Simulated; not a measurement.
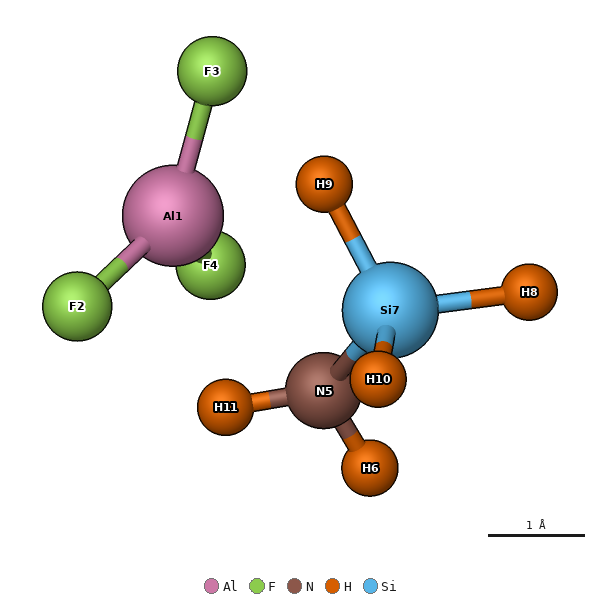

**Figure 1.** The structure as given in the input (ball-and-stick view, seen at a tilt; atoms are numbered from 1 in the order of the input). Sticks mark near contacts.

**AlSiNH$_{5}$F$_{3}$: geometry relaxation**

System: AlSiNH$_{5}$F$_{3}$.
Method: RKS r2SCANh-D4/def2-SVP.

It belongs to a series of runs on one base structure; here: end point A relaxed. Figures and captions count atoms from 1; the log counts them from 0 in places.

The input:
```yaml
crystal:
  periodic: [false, false, false]
  atoms:
    - { symbol: Al, position_ang: [0.08519, 0.2929, -0.29184] }
    - { symbol: F, position_ang: [-0.73322, 0.585125, 1.138665] }
    - { symbol: F, position_ang: [1.716615, 0.496883, -0.349879] }
    - { symbol: F, position_ang: [-0.773608, 0.000666, -1.663692] }
    - { symbol: "N", position_ang: [-0.225746, -2.245816, 1.448885] }
    - { symbol: H, position_ang: [-0.891824, -2.956177, 1.160518] }
    - { symbol: Si, position_ang: [1.242505, -2.745984, 2.255467] }
    - { symbol: H, position_ang: [1.805693, -3.886368, 1.476641] }
    - { symbol: H, position_ang: [2.17829, -1.584871, 2.241707] }
    - { symbol: H, position_ang: [1.05773, -3.187823, 3.677636] }
    - { symbol: H, position_ang: [-0.728326, -1.424836, 1.837491] }
basis:
  gaussian: { orbitals: def2-SVP }
hamiltonian:
  xc: r2scanh
  dispersion: d4
relax:
  f_tol: 0.03
  max_steps: 50
```

Command:
```bash
dft run input.yaml --threads 4 --pin off --max-ram 5120MiB --backend cpu --events-out ev --progress --plain --runs-dir out
```

What the program printed:
```
The last accepted step is kept in [file] (removed where the run ends without a failure and the disk answers)
Engine: dft, aarch64-unknown-linux-gnu
Functional definition: r2SCANh
  parameter a = 0.1
  parameter k0 = 0.174
  parameter k1 = 0.065
  parameter a1 = 4.9479
  exchange = (1 - a)*r2scan_x(k0 = k0, k1 = k1, a1 = a1) + a*exact_x
  correlation = r2scan_c
1185 factors; integrals over basis functions are off by at most 5.0e-4 eV
mean field evaluation 1: about -24175.5324 eV, gradient 7.3e1 eV
mean field evaluation 2: about -24160.6676 eV, gradient 1.1e2 eV
mean field evaluation 4: about -24184.7071 eV, gradient 3.8e0 eV
mean field evaluation 8: about -24184.7443 eV, gradient 1.4e-2 eV
mean field -24184.74430798 eV, -888.7729603096 hartree, gradient 5.7e-5 eV, S^2 0.000000; 0 other end points of the search recorded, 0 dependent functions left out
the calculation of the forces begins
reference -24184.74432182 eV, -888.7729608185 hartree; 33, 33 occupied and 84, 84 virtual orbitals, 1185 factors
relax step   1: F+E_penalty+E_count = -24184.80463138 eV  Δ(F+E_penalty+E_count) = +0.000e0 eV  max|allowed force component| = 1.198e0 eV/Å  Δτ_max = 0.0000 Å  (24 SCF iters, accepted)
these checks for a lower state are left out or cut short: starts, cluster_reference, orbital_swaps, neighbouring_geometries, increment
1185 factors; integrals over basis functions are off by at most 4.3e-4 eV
mean field evaluation 16: about -24184.8878 eV, gradient 2.9e-1 eV
mean field -24184.90031632 eV, -888.7786935105 hartree, gradient 2.4e-5 eV, S^2 0.000000; 0 other end points of the search recorded, 0 dependent functions left out
[... from here on the field's lines of each further geometry are left out, up to the last ...]
relax step   2: F+E_penalty+E_count = -24184.96123668 eV  Δ(F+E_penalty+E_count) = -1.566e-1 eV  max|allowed force component| = 1.008e0 eV/Å  Δτ_max = 0.1950 Å  (27 SCF iters, accepted)
relax step   3: F+E_penalty+E_count = -24185.35397756 eV  Δ(F+E_penalty+E_count) = -3.927e-1 eV  max|allowed force component| = 1.099e0 eV/Å  Δτ_max = 0.1956 Å  (27 SCF iters, accepted)
relax step   4: F+E_penalty+E_count = -24185.80735773 eV  Δ(F+E_penalty+E_count) = -4.534e-1 eV  max|allowed force component| = 1.010e0 eV/Å  Δτ_max = 0.1950 Å  (27 SCF iters, accepted)
relax step   5: F+E_penalty+E_count = -24185.98582654 eV  Δ(F+E_penalty+E_count) = -1.785e-1 eV  max|allowed force component| = 1.236e0 eV/Å  Δτ_max = 0.1957 Å  (28 SCF iters, accepted)
relax step   6: F+E_penalty+E_count = -24186.08894292 eV  Δ(F+E_penalty+E_count) = -1.031e-1 eV  max|allowed force component| = 3.481e-1 eV/Å  Δτ_max = 0.1059 Å  (23 SCF iters, accepted)
relax step   7: F+E_penalty+E_count = -24186.16311068 eV  Δ(F+E_penalty+E_count) = -7.417e-2 eV  max|allowed force component| = 1.823e-1 eV/Å  Δτ_max = 0.1996 Å  (26 SCF iters, accepted)
relax step   8: F+E_penalty+E_count = -24186.19392786 eV  Δ(F+E_penalty+E_count) = -3.082e-2 eV  max|allowed force component| = 1.933e-1 eV/Å  Δτ_max = 0.1544 Å  (25 SCF iters, accepted)
relax step   9: F+E_penalty+E_count = -24186.22329552 eV  Δ(F+E_penalty+E_count) = -2.937e-2 eV  max|allowed force component| = 2.688e-1 eV/Å  Δτ_max = 0.1985 Å  (26 SCF iters, accepted)
relax step  10: F+E_penalty+E_count = -24186.22986952 eV  Δ(F+E_penalty+E_count) = -6.574e-3 eV  max|allowed force component| = 4.086e-1 eV/Å  Δτ_max = 0.0947 Å  (23 SCF iters, accepted)
relax step  11: F+E_penalty+E_count = -24186.23755782 eV  Δ(F+E_penalty+E_count) = -7.688e-3 eV  max|allowed force component| = 6.771e-2 eV/Å  Δτ_max = 0.0176 Å  (25 SCF iters, accepted)
the calculation of the forces begins
reference -24186.17679938 eV, -888.8256033979 hartree; 33, 33 occupied and 84, 84 virtual orbitals, 1185 factors
relax step  12: F+E_penalty+E_count = -24186.23953635 eV  Δ(F+E_penalty+E_count) = -1.979e-3 eV  max|allowed force component| = 2.927e-2 eV/Å  Δτ_max = 0.0269 Å  (24 SCF iters, accepted)
1185 factors; integrals over basis functions are off by at most 3.4e-4 eV
mean field evaluation 96: about -24186.1768 eV, gradient 7.0e-4 eV
```

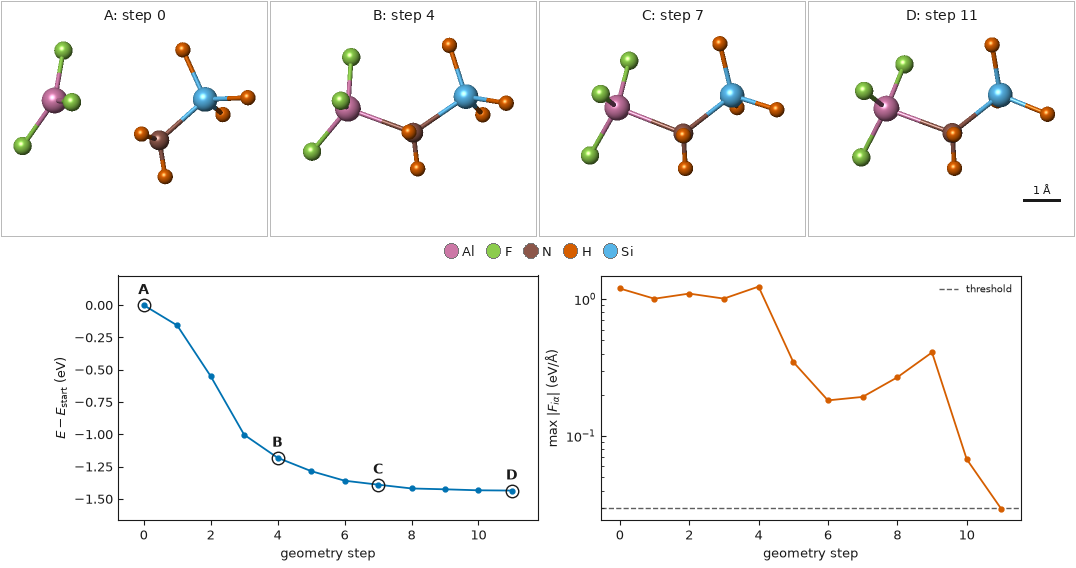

**Figure 2.** Frames of the relaxation (ball-and-stick view, seen at a tilt) above the curves, on which the letters mark them (the first geometry is step 0 here and step 1 in the log).

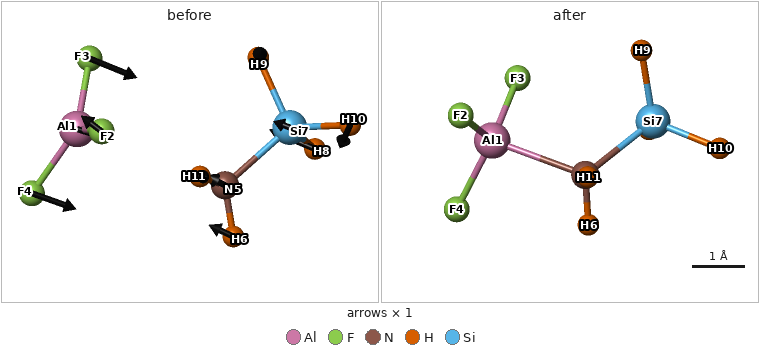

**Figure 3.** Before (left) and after (right) the relaxation, at one scale (ball-and-stick view, seen at a tilt). The black arrows give the displacements, at true length. The energy falls by 1.435 eV in 11 geometry steps. Largest force component: 1.2 eV/Å at the start, 0.029 eV/Å at the end. F3 moves most after the best rigid fit: 1.01 Å. By element the largest moves are F 1.01 Å, H 0.99 Å, Al 0.72 Å, N 0.47 Å, Si 0.35 Å. Among the contacts that change: Al1–N5 3.094 → 1.989 Å, N5–Si7 1.748 → 1.823 Å, Al1–F3 1.645 → 1.676 Å, Al1–F4 1.645 → 1.666 Å. New bonds form: Al1–N5 (3.09 → 1.99 Å). Among the angles that change: N5–Si7–H10 114.7° → 106.9°, H6–N5–Si7 118.8° → 111.9°, Si7–N5–H11 117.4° → 112.3°. (Atoms are counted from 1 in the order of the input.)

```
mean field -24186.17678657 eV, -888.8256029271 hartree, gradient 4.3e-5 eV, S^2 0.000000; 1 other end points of the search recorded, 0 dependent functions left out
the calculation of the forces begins
reference -24186.17679938 eV, -888.8256033979 hartree; 33, 33 occupied and 84, 84 virtual orbitals, 1185 factors
Total energy: -24186.23954916 eV, -888.8279094097 hartree
Atom 0 at     0.060287    -0.312758     0.098065 Å, force    -0.022388    -0.003955    -0.029275 eV/Å
Atom 1 at    -0.528711     1.023589     0.898609 Å, force     0.008694    -0.006858    -0.007802 eV/Å
Atom 2 at     1.727475    -0.466264     0.014347 Å, force     0.026187     0.017970     0.022073 eV/Å
Atom 3 at    -0.781979    -0.839625    -1.238726 Å, force    -0.013792     0.002089     0.003503 eV/Å
Atom 4 at    -0.271023    -1.771250     1.409402 Å, force    -0.027827    -0.016069     0.006963 eV/Å
Atom 5 at    -0.840852    -2.476516     0.933653 Å, force    -0.002322     0.013163     0.016487 eV/Å
Atom 6 at     1.290930    -2.469390     2.038970 Å, force     0.023909     0.022457     0.014562 eV/Å
Atom 7 at     1.955093    -3.125954     0.897447 Å, force     0.012149    -0.020258    -0.028440 eV/Å
Atom 8 at     2.047657    -1.355557     2.645760 Å, force    -0.008710    -0.003066     0.010696 eV/Å
Atom 9 at     0.929589    -3.474276     3.076153 Å, force    -0.014191    -0.002723    -0.000268 eV/Å
Atom 10 at    -0.855167    -1.388300     2.157920 Å, force     0.018291    -0.002749    -0.008499 eV/Å
Dipole moment:    -0.141132    -0.899025     0.813049 e Å
```

Trajectory as extended XYZ (Å, eV, eV/Å), 12 frames, from step=1 to step=12:
```
11
Properties=species:S:1:pos:R:3:forces:R:3 step=1 energy=-24184.80463
Al    0.0852    0.2929   -0.2918   -0.2616  -0.6440   0.8415
F    -0.7332    0.5851    1.1387    0.2391   0.1143  -0.4978
F     1.7166    0.4969   -0.3499   -0.0718   0.0158   0.0060
F    -0.7736    0.0007   -1.6637    0.0124   0.0301   0.0258
N    -0.2257   -2.2458    1.4489   -0.2817   1.1980  -0.1890
H    -0.8918   -2.9562    1.1605    0.0052   0.0206   0.0089
Si    1.2425   -2.7460    2.2555    0.0730  -0.0223   0.0514
H     1.8057   -3.8864    1.4766   -0.0171   0.0496   0.0321
H     2.1783   -1.5849    2.2417   -0.0392  -0.0529   0.0108
H     1.0577   -3.1878    3.6776    0.0104   0.0158  -0.0944
H    -0.7283   -1.4248    1.8375    0.3313  -0.7250  -0.1952
11
Properties=species:S:1:pos:R:3:forces:R:3 step=2 energy=-24184.96124
Al    0.0922    0.1077   -0.2311   -0.3636   0.1980   0.6761
F    -0.7398    0.6313    1.1349    0.2965  -0.3283  -0.4313
F     1.6987    0.4991   -0.3314   -0.2044  -0.3880   0.0924
F    -0.7756    0.0062   -1.6387    0.1498  -0.3220   0.2638
N    -0.2100   -2.1957    1.4070   -0.2268   1.0084  -0.6295
H    -0.8756   -2.9152    1.1340    0.0058   0.0300  -0.0815
Si    1.2365   -2.7296    2.2399    0.5283  -0.1157   0.2167
H     1.8013   -3.8752    1.4724   -0.0671   0.0711  -0.0318
H     2.1818   -1.5807    2.2424   -0.0271  -0.0145  -0.0103
H     1.0486   -3.1805    3.6579   -0.1403   0.0550  -0.1360
H    -0.7247   -1.4237    1.8444    0.0488  -0.1940   0.0715
11
Properties=species:S:1:pos:R:3:forces:R:3 step=3 energy=-24185.35398
Al    0.0749   -0.0486   -0.1150   -0.3371   0.0208   0.7267
F    -0.7603    0.6464    1.1801    0.2665  -0.3483  -0.3796
F     1.6863    0.3420   -0.2294   -0.2024  -0.4097   0.1238
F    -0.7748   -0.1490   -1.5410    0.1447  -0.3574   0.3210
N    -0.1779   -2.0776    1.3324   -0.3992   1.0989  -0.9057
H    -0.8306   -2.7941    1.0121    0.0378   0.0824  -0.0971
Si    1.2364   -2.6774    2.1926    0.8939  -0.1541   0.3319
H     1.7888   -3.8274    1.4246   -0.1051   0.0986  -0.0799
H     2.2015   -1.5486    2.2319   -0.0198  -0.0265  -0.0037
H     1.0090   -3.1477    3.5982   -0.2478   0.0955  -0.1917
H    -0.7200   -1.3742    1.8450   -0.0314  -0.1003   0.1542
11
Properties=species:S:1:pos:R:3:forces:R:3 step=4 energy=-24185.80736
Al    0.0593   -0.1950    0.0024   -0.2916   0.2297   0.5690
F    -0.7745    0.6443    1.2247    0.2601  -0.3220  -0.3822
F     1.6763    0.1844   -0.1265   -0.1265  -0.3552   0.1300
F    -0.7718   -0.3148   -1.4382    0.1027  -0.3478   0.3135
N    -0.1473   -1.9520    1.2597   -0.6799   0.7903  -0.6573
H    -0.7821   -2.6706    0.8977    0.0898   0.1311  -0.0809
Si    1.2441   -2.6198    2.1406    1.0101  -0.1972   0.4076
H     1.7715   -3.7774    1.3694   -0.1128   0.1295  -0.1220
H     2.2278   -1.5140    2.2213   -0.0026  -0.0317  -0.0020
H     0.9531   -3.1080    3.5284   -0.2902   0.1416  -0.2479
H    -0.7230   -1.3335    1.8521    0.0409  -0.1683   0.0722
11
Properties=species:S:1:pos:R:3:forces:R:3 step=5 energy=-24185.98583
Al    0.0482   -0.2896    0.1060   -0.0576   1.2357  -0.5256
F    -0.7739    0.6599    1.2380    0.0917  -0.0423  -0.1128
F     1.6738    0.0468   -0.0342    0.0716  -0.2298   0.1032
F    -0.7646   -0.4811   -1.3353   -0.0007  -0.2635   0.1092
N    -0.1384   -1.8543    1.2136   -0.5711  -0.6455   0.7037
H    -0.7443   -2.5803    0.8160    0.1073   0.0915  -0.0688
Si    1.2802   -2.5658    2.0933    0.3062  -0.1316   0.2367
H     1.7561   -3.7212    1.2916   -0.0337   0.1271  -0.0922
H     2.2736   -1.4809    2.2179    0.0259  -0.0096   0.0017
H     0.8626   -3.0577    3.4460   -0.0969   0.1188  -0.2470
H    -0.7400   -1.3321    1.8788    0.1573  -0.2508  -0.1082
11
Properties=species:S:1:pos:R:3:forces:R:3 step=6 energy=-24186.08894
Al    0.0501   -0.2583    0.1084   -0.0633   0.3481  -0.0981
F    -0.7686    0.7294    1.1974    0.1013  -0.0415  -0.1105
F     1.6982   -0.0227    0.0057   -0.0080  -0.1396   0.0719
F    -0.7387   -0.5457   -1.3283   -0.0091  -0.1362   0.0604
N    -0.1685   -1.8671    1.2610   -0.1721   0.1088   0.0808
H    -0.7567   -2.5892    0.8376    0.0474   0.0439  -0.0566
Si    1.2962   -2.5549    2.0837    0.0193  -0.0163   0.0099
H     1.7725   -3.6570    1.2090   -0.0156   0.0833   0.0219
H     2.2776   -1.4594    2.2245   -0.0129  -0.0305   0.0478
H     0.8412   -3.0696    3.4055    0.0755  -0.0310  -0.0605
H    -0.7700   -1.3619    1.9270    0.0374  -0.1890   0.0328
11
Properties=species:S:1:pos:R:3:forces:R:3 step=7 energy=-24186.16311
Al    0.0397   -0.2588    0.0939    0.0823   0.1823   0.0477
F    -0.6980    0.8563    1.1034    0.0611  -0.0218  -0.1090
F     1.7062   -0.1742   -0.0283   -0.0715  -0.0725   0.0243
F    -0.7858   -0.6530   -1.2992    0.0249  -0.0723   0.1052
N    -0.1903   -1.8165    1.3146   -0.0497  -0.0629   0.0018
H    -0.7467   -2.5220    0.8245    0.0001  -0.0251   0.0467
Si    1.2979   -2.5324    2.0863   -0.0672   0.0115  -0.0224
H     1.8454   -3.5014    1.1074   -0.0259   0.0509  -0.0132
H     2.2308   -1.4272    2.3836   -0.0337  -0.0010   0.0647
H     0.8435   -3.2295    3.3285    0.0799   0.0510  -0.1299
H    -0.8095   -1.3976    2.0168   -0.0002  -0.0402  -0.0158
11
Properties=species:S:1:pos:R:3:forces:R:3 step=8 energy=-24186.19393
Al    0.0728   -0.2840    0.1197   -0.1216   0.1833  -0.1320
F    -0.6244    0.9099    1.0585    0.0721  -0.0092  -0.0512
F     1.7410   -0.2607   -0.0200   -0.0914  -0.1223   0.1009
F    -0.7628   -0.7443   -1.2466    0.0086  -0.0155   0.0082
N    -0.2392   -1.8130    1.3469   -0.0111   0.0559  -0.0400
H    -0.7834   -2.5231    0.8490    0.0066   0.0479   0.0177
Si    1.2839   -2.4917    2.0525    0.1741  -0.1933   0.1630
H     1.8595   -3.3808    1.0120   -0.0245   0.1151   0.0315
H     2.1663   -1.3721    2.4482   -0.0737  -0.0241  -0.0199
H     0.8757   -3.2809    3.2495    0.0547  -0.0175  -0.0537
H    -0.8561   -1.4157    2.0620    0.0062  -0.0204  -0.0246
11
Properties=species:S:1:pos:R:3:forces:R:3 step=9 energy=-24186.22330
Al    0.0661   -0.2884    0.1077   -0.1600  -0.0920   0.0631
F    -0.5491    1.0012    0.9681    0.0502  -0.0344  -0.0672
F     1.7270   -0.4245   -0.0012    0.1511   0.0391   0.0050
F    -0.7852   -0.8037   -1.2284   -0.0231   0.0374  -0.0061
N    -0.2572   -1.7894    1.3858   -0.0275   0.0231  -0.0253
H    -0.7963   -2.4910    0.8711   -0.0367   0.0161   0.0393
Si    1.2837   -2.4810    2.0595    0.2248  -0.0453  -0.1526
H     1.9152   -3.2136    0.9207   -0.1059   0.1018   0.2688
H     2.0864   -1.3373    2.5603   -0.0839  -0.1407   0.0233
H     0.9172   -3.4109    3.1767    0.0456   0.1046  -0.1758
H    -0.8744   -1.4176    2.1114   -0.0347  -0.0097   0.0275
11
Properties=species:S:1:pos:R:3:forces:R:3 step=10 energy=-24186.22987
Al    0.0558   -0.2978    0.0992    0.3327  -0.2363  -0.1040
F    -0.5198    1.0294    0.9206    0.0160   0.0278  -0.0078
F     1.7342   -0.4733   -0.0194   -0.4086   0.0759   0.0870
F    -0.8090   -0.8262   -1.2276    0.0408   0.0599   0.0950
N    -0.2694   -1.7763    1.4055    0.0559   0.0902  -0.0891
H    -0.8154   -2.4783    0.8983   -0.0218  -0.0033   0.0426
Si    1.2923   -2.4641    2.0484    0.1104  -0.1071   0.0116
H     1.9579   -3.1533    0.9111   -0.0815   0.1183   0.1371
H     2.0593   -1.3439    2.6508   -0.0952  -0.1094  -0.0761
H     0.9249   -3.4626    3.1016    0.0247   0.1074  -0.0970
H    -0.8774   -1.4100    2.1430    0.0265  -0.0235   0.0009
11
Properties=species:S:1:pos:R:3:forces:R:3 step=11 energy=-24186.23756
Al    0.0585   -0.3060    0.0998   -0.0038  -0.0429  -0.0164
F    -0.5248    1.0232    0.9173    0.0225  -0.0179  -0.0231
F     1.7247   -0.4651   -0.0070   -0.0058   0.0229   0.0457
F    -0.7962   -0.8285   -1.2313   -0.0174   0.0141   0.0091
N    -0.2669   -1.7761    1.4049   -0.0017   0.0504  -0.0541
H    -0.8240   -2.4803    0.9130   -0.0119   0.0067   0.0325
Si    1.2946   -2.4676    2.0421    0.0047  -0.0144   0.0677
H     1.9586   -3.1479    0.9098   -0.0140   0.0317   0.0171
H     2.0562   -1.3501    2.6446   -0.0376  -0.0474  -0.0355
H     0.9169   -3.4577    3.0918    0.0293   0.0228  -0.0351
H    -0.8644   -1.4003    2.1467    0.0359  -0.0261  -0.0080
11
Properties=species:S:1:pos:R:3:forces:R:3 step=12 energy=-24186.23954
Al    0.0603   -0.3128    0.0981   -0.0224  -0.0040  -0.0293
F    -0.5287    1.0236    0.8986    0.0087  -0.0069  -0.0078
F     1.7275   -0.4663    0.0143    0.0262   0.0180   0.0221
F    -0.7820   -0.8396   -1.2387   -0.0138   0.0021   0.0035
N    -0.2710   -1.7712    1.4094   -0.0278  -0.0161   0.0070
H    -0.8409   -2.4765    0.9337   -0.0023   0.0132   0.0165
Si    1.2909   -2.4694    2.0390    0.0239   0.0225   0.0146
H     1.9551   -3.1260    0.8974    0.0121  -0.0203  -0.0284
H     2.0477   -1.3556    2.6458   -0.0087  -0.0031   0.0107
H     0.9296   -3.4743    3.0762   -0.0142  -0.0027  -0.0003
H    -0.8552   -1.3883    2.1579    0.0183  -0.0027  -0.0085
```

Summary:

```tsv
quantity	value
outcome	converged
total energy	−24186.2395 eV
mean-field energy	−24186.1768 eV
largest force (length of the vector) at the end	0.039 eV/Å
hardware	4 threads of Arm Neoverse V2, 24 GiB of memory available, shared host
wall time	32 s (CPU time 2 min)
peak memory	0.31 GiB
```
